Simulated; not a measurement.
**Geometry relaxation, with input and output: WH5SO2F3**

System: WH5SO2F3.
Method: RKS PBE/def2-SVP.

The input holds or restrains some coordinates. It belongs to a series of runs on one base structure; here: pulled along the bonds that form and break, towards end B. Figures and captions count atoms from 1; the log counts them from 0 in places.

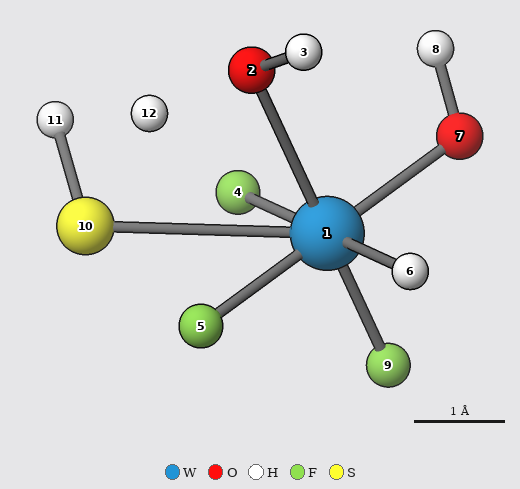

*The input geometry (ball-and-stick view, seen at a tilt; atoms are numbered from 1 in the order of the input). Sticks mark near contacts.*

Bond lengths as drawn: F–W 1.85 Å, H–O 1.01 Å, H–S 1.40 Å, H–W 1.72 Å, O–W 1.94 to 2.29 Å and S–W 2.72 Å.

### Summary

- outcome: converged under the restraints of the input
- total energy: −24963.9285 eV
- mean-field energy: −24963.9285 eV
- largest force (length of the vector) at the end, held atoms and coordinates included: 0.654 eV/Å
- hardware: 4 threads of Intel Xeon @ 2.60GHz (Ice Lake), 24 GiB of memory available, shared host
- wall time: 28 s (CPU time 1.7 min)
- peak memory: 0.25 GiB

### The input
```yaml
crystal:
  periodic: [false, false, false]
  atoms:
    - { symbol: W, position_ang: [0.0, 0.0, 0.0] }
    - { symbol: O, position_ang: [0.0, 0.0, 2.29] }
    - { symbol: H, position_ang: [-0.9095, -0.2814, 2.6271] }
    - { symbol: F, position_ang: [1.85, 0.0, 0.0] }
    - { symbol: F, position_ang: [0.0, 1.85, 0.0] }
    - { symbol: H, position_ang: [-1.72, 0.0, 0.0] }
    - { symbol: O, position_ang: [0.0, -1.94, 0.0] }
    - { symbol: H, position_ang: [0.3816, -2.2771, 0.8723] }
    - { symbol: F, position_ang: [0.0, 0.0, -1.85] }
    - { symbol: S, position_ang: [1.7875, 1.8621, 0.8577] }
    - { symbol: H, position_ang: [2.8002, 1.2341, 1.5926] }
    - { symbol: H, position_ang: [0.9172, 0.9554, 2.0687] }
basis:
  gaussian: { orbitals: def2-SVP }
hamiltonian:
  xc: pbe
relax:
  f_tol: 0.15
  max_steps: 25
  restrain:
    - { distance: [0, 9], at: 2.42, k: 30.0 }
    - { distance: [11, 1], at: 1.01, k: 30.0 }
    - { distance: [0, 1], at: 3.14, k: 30.0 }
    - { distance: [11, 9], at: 2.6, k: 30.0 }
```

Launched with:
```bash
dft run input.yaml --threads 4 --pin off --max-ram 5120MiB --backend cpu --events-out ev --progress --plain --runs-dir out
```

### Log
```
The last accepted step is kept in [file] (removed where the run ends without a failure and the disk answers)
Engine: dft, x86_64-unknown-linux-gnu
Functional definition: PBE
  parameter kappa = 0.804
  parameter beta = 0.06672455060314922
  exchange = pbe_x(kappa = kappa, mu = beta*pi^2/3)
  correlation = pbe_c(beta = beta)
1532 factors; their error is unknown
mean field evaluation 1: about -24938.6544 eV, gradient 9.9e1 eV
mean field evaluation 2: about -24615.4664 eV, gradient 3.4e2 eV
mean field evaluation 4: about -24945.7618 eV, gradient 6.5e1 eV
mean field evaluation 8: about -24957.5656 eV, gradient 9.0e0 eV
mean field evaluation 16: about -24957.8028 eV, gradient 5.3e-2 eV
mean field evaluation 32: about -24955.4900 eV, gradient 1.1e1 eV
mean field -24957.72043783 eV, -917.1793091397 hartree, gradient 2.5e-5 eV, S^2 0.000000; 3 other end points of the search recorded, 0 dependent functions left out
the calculation of the forces begins
reference -24957.72050678 eV, -917.1793116735 hartree; 39, 39 occupied and 106, 106 virtual orbitals, 1532 factors
relax step   1: F+E_penalty+E_count = -24957.72043783 eV  Δ(F+E_penalty+E_count) = +0.000e0 eV  max|allowed force component| = 6.590e0 eV/Å  E_restraint = 24.80605522 eV  max|allowed force component, restraints' pulls added| = 2.147e1 eV/Å  Δτ_max = 0.0000 Å  (122 SCF iters, accepted)
  distance W 0 - S 9 = 2.7200 Å
  distance H 11 - O 1 = 1.3428 Å
  distance W 0 - O 1 = 2.2900 Å
  distance H 11 - S 9 = 1.7453 Å
these checks for a lower state are left out or cut short: starts, cluster_reference, orbital_swaps, neighbouring_geometries, increment
1532 factors; their error is unknown
mean field -24957.54684525 eV, -917.1729297301 hartree, gradient 2.6e-5 eV, S^2 0.000000; 0 other end points of the search recorded, 0 dependent functions left out
[... from here on the field's lines of each further geometry are left out, up to the last ...]
relax step   2: F+E_penalty+E_count = -24957.54684525 eV  Δ(F+E_penalty+E_count) = +1.736e-1 eV  max|allowed force component| = 5.727e0 eV/Å  E_restraint = 11.82306455 eV  max|allowed force component, restraints' pulls added| = 1.398e1 eV/Å  Δτ_max = 0.1948 Å  (53 SCF iters, accepted)
relax step   3: F+E_penalty+E_count = -24958.30336421 eV  Δ(F+E_penalty+E_count) = -7.565e-1 eV  max|allowed force component| = 5.487e0 eV/Å  E_restraint = 4.48281477 eV  max|allowed force component, restraints' pulls added| = 9.804e0 eV/Å  Δτ_max = 0.1947 Å  (58 SCF iters, accepted)
relax step   4: F+E_penalty+E_count = -24960.29114678 eV  Δ(F+E_penalty+E_count) = -1.988e0 eV  max|allowed force component| = 3.797e0 eV/Å  E_restraint = 0.91603122 eV  max|allowed force component, restraints' pulls added| = 5.237e0 eV/Å  Δτ_max = 0.1951 Å  (47 SCF iters, accepted)
relax step   5: F+E_penalty+E_count = -24961.84388717 eV  Δ(F+E_penalty+E_count) = -1.553e0 eV  max|allowed force component| = 1.624e0 eV/Å  E_restraint = 0.05279099 eV  max|allowed force component, restraints' pulls added| = 2.163e0 eV/Å  Δτ_max = 0.1982 Å  (48 SCF iters, accepted)
relax step   6: F+E_penalty+E_count = -24962.78487820 eV  Δ(F+E_penalty+E_count) = -9.410e-1 eV  max|allowed force component| = 1.054e0 eV/Å  E_restraint = 0.00971698 eV  max|allowed force component, restraints' pulls added| = 7.618e-1 eV/Å  Δτ_max = 0.1947 Å  (41 SCF iters, accepted)
relax step   7: F+E_penalty+E_count = -24963.26877902 eV  Δ(F+E_penalty+E_count) = -4.839e-1 eV  max|allowed force component| = 1.388e0 eV/Å  E_restraint = 0.00998482 eV  max|allowed force component, restraints' pulls added| = 1.371e0 eV/Å  Δτ_max = 0.1942 Å  (40 SCF iters, accepted)
relax step   8: F+E_penalty+E_count = -24963.56886407 eV  Δ(F+E_penalty+E_count) = -3.001e-1 eV  max|allowed force component| = 1.096e0 eV/Å  E_restraint = 0.00401367 eV  max|allowed force component, restraints' pulls added| = 1.096e0 eV/Å  Δτ_max = 0.1951 Å  (41 SCF iters, accepted)
relax step   9: F+E_penalty+E_count = -24963.75242165 eV  Δ(F+E_penalty+E_count) = -1.836e-1 eV  max|allowed force component| = 1.390e0 eV/Å  E_restraint = 0.00566173 eV  max|allowed force component, restraints' pulls added| = 1.390e0 eV/Å  Δτ_max = 0.1974 Å  (40 SCF iters, accepted)
relax step  10: F+E_penalty+E_count = -24963.87412830 eV  Δ(F+E_penalty+E_count) = -1.217e-1 eV  max|allowed force component| = 6.279e-1 eV/Å  E_restraint = 0.00628977 eV  max|allowed force component, restraints' pulls added| = 6.279e-1 eV/Å  Δτ_max = 0.1993 Å  (40 SCF iters, accepted)
relax step  11: F+E_penalty+E_count = -24963.90406829 eV  Δ(F+E_penalty+E_count) = -2.994e-2 eV  max|allowed force component| = 9.464e-1 eV/Å  E_restraint = 0.00147998 eV  max|allowed force component, restraints' pulls added| = 6.453e-1 eV/Å  Δτ_max = 0.1903 Å  (41 SCF iters, accepted)
relax step  12: F+E_penalty+E_count = -24963.88998715 eV  Δ(F+E_penalty+E_count) = +1.408e-2 eV  max|allowed force component| = 9.009e-1 eV/Å  E_restraint = 0.00304786 eV  max|allowed force component, restraints' pulls added| = 7.808e-1 eV/Å  Δτ_max = 0.0779 Å  (40 SCF iters, rejected (line search))
the calculation of the forces begins
reference -24963.92852350 eV, -917.4074520800 hartree; 39, 39 occupied and 106, 106 virtual orbitals, 1532 factors
relax step  13: F+E_penalty+E_count = -24963.92845339 eV  Δ(F+E_penalty+E_count) = -2.439e-2 eV  max|allowed force component| = 6.113e-1 eV/Å  E_restraint = 0.00543324 eV  max|allowed force component, restraints' pulls added| = 9.806e-2 eV/Å  Δτ_max = 0.0379 Å  (35 SCF iters, accepted)
  distance W 0 - S 9 = 2.4140 Å
  distance H 11 - O 1 = 0.9936 Å
  distance W 0 - O 1 = 3.1326 Å
  distance H 11 - S 9 = 2.6018 Å
1532 factors; their error is unknown
mean field evaluation 160: about -24964.0121 eV, gradient 1.7e-1 eV
```

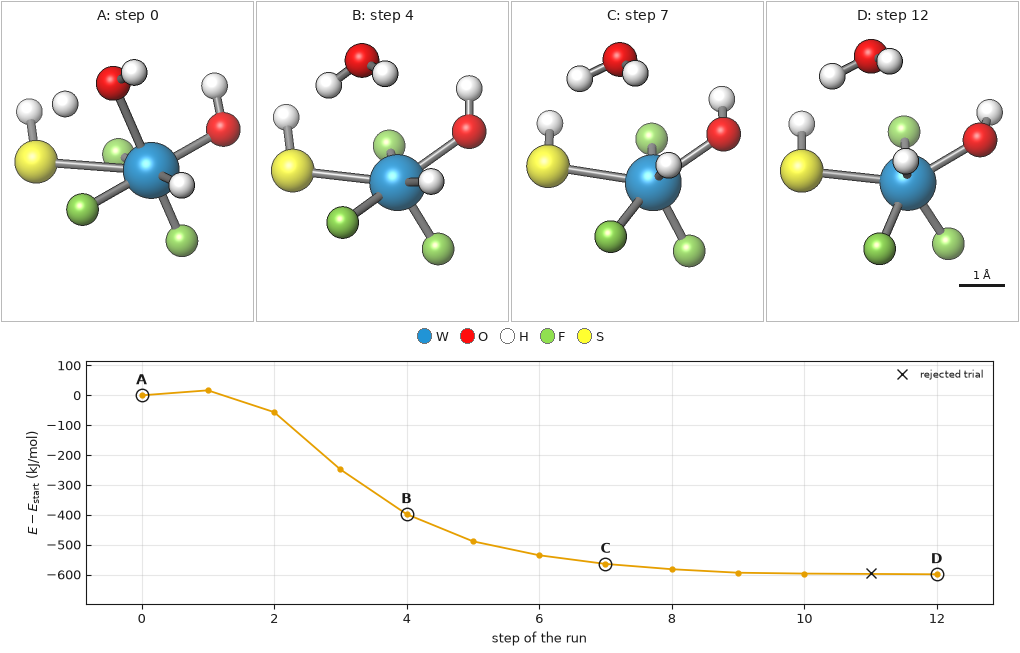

*Frames of the restrained relaxation (ball-and-stick view, seen at a tilt) above the curves, on which the letters mark them (the first geometry is step 0 here and step 1 in the log).*

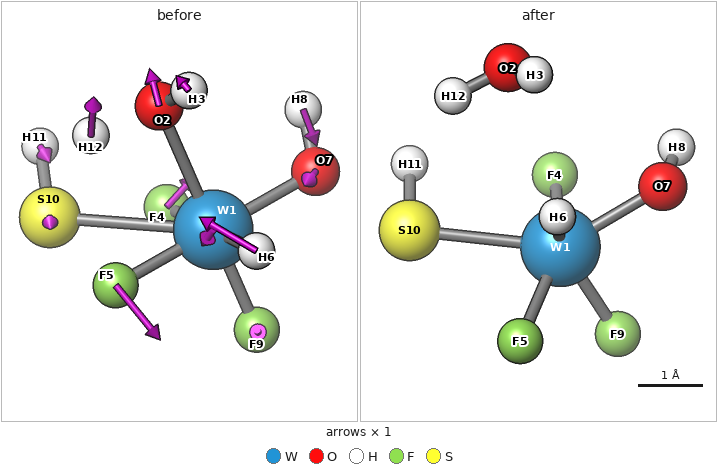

*Before (left) and after (right) the restrained relaxation, at one scale (ball-and-stick view, seen at a tilt). The pink arrows give the displacements, at true length.*

The energy falls by 599.0 kJ/mol in 12 geometry steps. Largest force component: 6.6 eV/Å at the start, 0.61 eV/Å at the end. The line search rejected the trial step at point 11 (counted from 0) and went back. F5 moves most after the best rigid fit: 1.15 Å. By element the largest moves are F 1.15 Å, H 1.10 Å, O 0.64 Å, W 0.47 Å, S 0.35 Å. Among the contacts that change: W1–O2 2.290 → 3.133 Å, O2–H12 1.343 → 0.994 Å, W1–S10 2.720 → 2.414 Å, W1–F4 1.850 → 1.913 Å. New bonds form: O2–H12 (1.34 → 0.99 Å). Bonds break: W1–O2 (2.29 → 3.13 Å). Among the angles that change: F4–W1–F5 90.0° → 150.1°, F4–W1–H6 180.0° → 127.0°, F5–W1–O7 180.0° → 128.1°. (Atoms are counted from 1 in the order of the input.)

```
mean field -24963.92845339 eV, -917.4074495035 hartree, gradient 2.1e-5 eV, S^2 0.000000; 1 other end points of the search recorded, 0 dependent functions left out
the calculation of the forces begins
reference -24963.92852350 eV, -917.4074520800 hartree; 39, 39 occupied and 106, 106 virtual orbitals, 1532 factors
Total energy: -24963.92852350 eV, -917.4074520800 hartree
Atom 0 at     0.318345     0.211310    -0.278064 Å, force     0.051661     0.173535     0.307814 eV/Å
Atom 1 at     0.303346    -0.226129     2.823847 Å, force    -0.001426     0.611269    -0.232431 eV/Å
Atom 2 at    -0.672439    -0.282783     2.886815 Å, force     0.088831    -0.002570     0.006760 eV/Å
Atom 3 at     1.950610    -0.681480     0.167664 Å, force     0.028656     0.036749    -0.022763 eV/Å
Atom 4 at    -0.592912     1.733464    -0.948290 Å, force     0.001080     0.003667     0.004075 eV/Å
Atom 5 at    -1.033457     0.450603     0.740261 Å, force     0.044869    -0.006314    -0.021611 eV/Å
Atom 6 at    -0.367419    -1.540957    -0.003621 Å, force    -0.047459     0.039923     0.025858 eV/Å
Atom 7 at     0.317703    -2.217293     0.176882 Å, force     0.009379    -0.079614    -0.005948 eV/Å
Atom 8 at     0.470157    -0.101083    -2.124998 Å, force     0.015309    -0.038498     0.017302 eV/Å
Atom 9 at     1.489331     2.023716     0.804333 Å, force    -0.114568    -0.105399    -0.124503 eV/Å
Atom 10 at     2.469767     1.277762     1.386813 Å, force     0.042871    -0.021763     0.021969 eV/Å
Atom 11 at     0.453968     0.755972     2.826758 Å, force    -0.119201    -0.610985     0.023479 eV/Å
Dipole moment:    -0.013059    -0.158731     0.562799 e Å
```

### Trajectory as extended XYZ (Å, eV, eV/Å), 9 of the 13 frames kept, from step=1 to step=13
```
12
Properties=species:S:1:pos:R:3:forces:R:3 step=1 energy=-24957.72044
W     0.0000    0.0000    0.0000   -2.6110  -3.5043   1.6962
O     0.0000    0.0000    2.2900   -0.6391  -0.6804  -2.3853
H    -0.9095   -0.2814    2.6271    1.2207   0.8436  -0.0142
F     1.8500    0.0000    0.0000    4.5303  -4.4734  -2.5360
F     0.0000    1.8500    0.0000   -4.3637   2.5350  -2.7284
H    -1.7200    0.0000    0.0000   -0.8251   0.2424   0.5299
O     0.0000   -1.9400    0.0000    0.7023   0.8166   1.3730
H     0.3816   -2.2771    0.8723   -0.7004   0.0120  -1.0138
F     0.0000    0.0000   -1.8500   -0.2153   0.0951  -0.2767
S     1.7875    1.8621    0.8577    3.0238   2.6903   6.5899
H     2.8002    1.2341    1.5926    0.4003   0.4155  -0.5259
H     0.9172    0.9554    2.0687   -0.5229   1.0076  -0.7085
12
Properties=species:S:1:pos:R:3:forces:R:3 step=3 energy=-24958.30336
W     0.0961    0.0798   -0.1819   -0.3470  -1.3796   3.8004
O     0.0564    0.0093    2.5854    0.5798  -1.7425  -1.2553
H    -0.9039   -0.2513    2.6385    0.9500   1.6866  -0.1331
F     1.9542   -0.1163   -0.0556    3.1284  -5.4875  -1.5175
F    -0.1093    1.9158   -0.0714   -5.0270   2.2255  -2.1581
H    -1.7156    0.0038    0.0167    0.6710   0.0475   0.7185
O     0.0117   -1.8951    0.0167    0.2366   1.8289   0.8010
H     0.3717   -2.2762    0.8597   -0.2140   0.0592  -0.5232
F    -0.0009    0.0064   -1.9330   -0.0756   0.2322  -3.2346
S     1.8618    1.9079    0.6995    1.8711   1.4083   4.2877
H     2.7991    1.2529    1.5658   -0.2396   0.5912  -0.9959
H     0.6857    0.7661    2.3181   -1.5337   0.5302   0.2101
12
Properties=species:S:1:pos:R:3:forces:R:3 step=4 energy=-24960.29115
W     0.1992    0.1621   -0.2407    0.5130  -0.9719   2.6037
O     0.0684   -0.0316    2.7304   -0.3207  -2.7976  -0.0152
H    -0.8988   -0.2221    2.6389    0.8024   1.4394  -0.2398
F     2.0378   -0.2895   -0.0885    1.0815  -3.7973  -0.6317
F    -0.2576    1.9768   -0.1242   -3.2530   0.7602  -1.1972
H    -1.6719    0.0046    0.0417    1.4591   0.2040   0.5499
O     0.0144   -1.8260    0.0365    0.1471   1.9681   0.5892
H     0.3711   -2.2702    0.8463   -0.0578   0.2596  -0.5233
F     0.0015    0.0178   -1.9981    0.0217   0.2978  -2.0917
S     1.8622    1.8996    0.6486    0.5126   0.6281   2.4958
H     2.7894    1.2669    1.5357   -0.4297   0.2733  -1.1232
H     0.5913    0.7147    2.4317   -0.4763   1.7362  -0.4164
12
Properties=species:S:1:pos:R:3:forces:R:3 step=5 energy=-24961.84389
W     0.2917    0.2117   -0.2682   -0.2651  -1.4963   1.4485
O     0.0725   -0.1037    2.8186    0.0993  -1.2461  -0.4008
H    -0.8962   -0.1878    2.6439    0.6521   0.9468  -0.0649
F     2.0768   -0.4835   -0.0989    0.0471  -1.2444  -0.1259
F    -0.4107    1.9831   -0.1738   -1.3371  -0.1343  -0.8398
H    -1.5460    0.0290    0.0795    1.5032   0.2048   0.4742
O     0.0120   -1.7263    0.0600   -0.2023   1.1145   0.4754
H     0.3783   -2.2428    0.8210    0.0654   0.4621  -0.5698
F     0.0196    0.0461   -2.0443    0.2279   0.4213  -1.0429
S     1.8235    1.9033    0.6371    0.3027   0.2440   1.6245
H     2.7701    1.2601    1.4649   -0.3683   0.0853  -0.9774
H     0.5155    0.7139    2.5187   -0.7248   0.6423  -0.0011
12
Properties=species:S:1:pos:R:3:forces:R:3 step=7 energy=-24963.26878
W     0.3215    0.1948   -0.3094   -0.0927   0.2621   1.1273
O     0.1005   -0.1979    2.7797   -0.2507   1.3878  -0.6084
H    -0.8840   -0.1055    2.7128    0.5248  -0.1150   0.0966
F     2.0456   -0.6485   -0.0730   -0.1553  -0.1074   0.0487
F    -0.5509    1.9165   -0.4057   -0.1495  -0.3372  -0.5564
H    -1.2756    0.0759    0.3386    0.5042   0.2385   0.3510
O    -0.1186   -1.6319    0.0984    0.1494  -0.6344   0.4964
H     0.4890   -2.1719    0.6831   -0.2346   0.6163  -0.8853
F     0.1582    0.1194   -2.1354    0.1722  -0.0049  -0.3383
S     1.6870    1.9069    0.7621    0.2037  -0.3579   0.5281
H     2.7450    1.1762    1.2988   -0.4468   0.1759  -0.4109
H     0.3893    0.7692    2.7083   -0.2249  -1.1239   0.1512
12
Properties=species:S:1:pos:R:3:forces:R:3 step=9 energy=-24963.75242
W     0.3056    0.2080   -0.2815   -0.1128   0.0614   0.8322
O     0.1128   -0.1775    2.8172   -0.1705   0.7454  -0.2594
H    -0.8697   -0.1077    2.7846    0.3383  -0.0968   0.0363
F     1.9897   -0.6884    0.0357   -0.0134   0.0570  -0.0027
F    -0.6072    1.8598   -0.6783    0.1680  -0.5681  -0.0867
H    -1.1195    0.2409    0.6564    0.1710   0.1234   0.0081
O    -0.2222   -1.6165    0.0450    1.2894  -0.6855   0.3948
H     0.5767   -2.1929    0.3441   -1.3899   1.0582  -0.6899
F     0.3004    0.0245   -2.1276    0.0023  -0.0081  -0.1797
S     1.6024    1.9219    0.8166    0.1028  -0.1803  -0.0067
H     2.6614    1.1481    1.2379   -0.2766   0.1331  -0.0706
H     0.3765    0.7827    2.8084   -0.1087  -0.6397   0.0242
12
Properties=species:S:1:pos:R:3:forces:R:3 step=10 energy=-24963.87413
W     0.3247    0.2059   -0.2757   -0.4594   0.3403   0.2585
O     0.1877   -0.2003    2.8249    0.0771   0.5811  -0.2084
H    -0.7916   -0.1308    2.8326    0.2035  -0.0026   0.0108
F     1.9718   -0.6987    0.0682    0.2576  -0.0208   0.1577
F    -0.6078    1.7846   -0.8204    0.1655  -0.3200  -0.0219
H    -1.0423    0.3158    0.7241    0.0044   0.1749   0.0461
O    -0.3016   -1.5756   -0.0241    0.6139  -0.5706   0.3582
H     0.4468   -2.1902    0.2227   -0.6279   0.3707  -0.2806
F     0.3626   -0.0813   -2.1168    0.0425   0.1393  -0.2613
S     1.5415    1.9808    0.8120    0.0439  -0.1274   0.0246
H     2.5473    1.2392    1.3735   -0.0844   0.0328  -0.0835
H     0.4679    0.7537    2.8372   -0.2367  -0.5977  -0.0001
12
Properties=species:S:1:pos:R:3:forces:R:3 step=11 energy=-24963.90407
W     0.2999    0.1971   -0.2835    0.3578   0.5196   0.2597
O     0.3160   -0.2164    2.8270   -0.2884   0.8648  -0.1889
H    -0.6684   -0.2703    2.8719    0.4220   0.0459   0.0153
F     1.9287   -0.6834    0.1926    0.0669  -0.0482  -0.0742
F    -0.5964    1.7352   -0.9611    0.0089  -0.1420   0.1589
H    -1.0329    0.4470    0.7451   -0.1105  -0.0045  -0.0022
O    -0.3679   -1.5620   -0.0229   -0.1337   0.1038  -0.0339
H     0.3317   -2.2177    0.1710    0.0344  -0.1515   0.0372
F     0.4730   -0.0760   -2.1351   -0.0034  -0.1462   0.0241
S     1.4835    2.0060    0.7972   -0.0777  -0.1148  -0.1044
H     2.4673    1.2710    1.4007   -0.0710   0.0193  -0.0625
H     0.4726    0.7725    2.8553   -0.2053  -0.9464  -0.0291
12
Properties=species:S:1:pos:R:3:forces:R:3 step=13 energy=-24963.92845
W     0.3183    0.2113   -0.2781    0.0517   0.1735   0.3078
O     0.3033   -0.2261    2.8238   -0.0014   0.6113  -0.2324
H    -0.6724   -0.2828    2.8868    0.0888  -0.0026   0.0068
F     1.9506   -0.6815    0.1677    0.0287   0.0367  -0.0228
F    -0.5929    1.7335   -0.9483    0.0011   0.0037   0.0041
H    -1.0335    0.4506    0.7403    0.0449  -0.0063  -0.0216
O    -0.3674   -1.5410   -0.0036   -0.0475   0.0399   0.0259
H     0.3177   -2.2173    0.1769    0.0094  -0.0796  -0.0059
F     0.4702   -0.1011   -2.1250    0.0153  -0.0385   0.0173
S     1.4893    2.0237    0.8043   -0.1146  -0.1054  -0.1245
H     2.4698    1.2778    1.3868    0.0429  -0.0218   0.0220
H     0.4540    0.7560    2.8268   -0.1192  -0.6110   0.0235
```
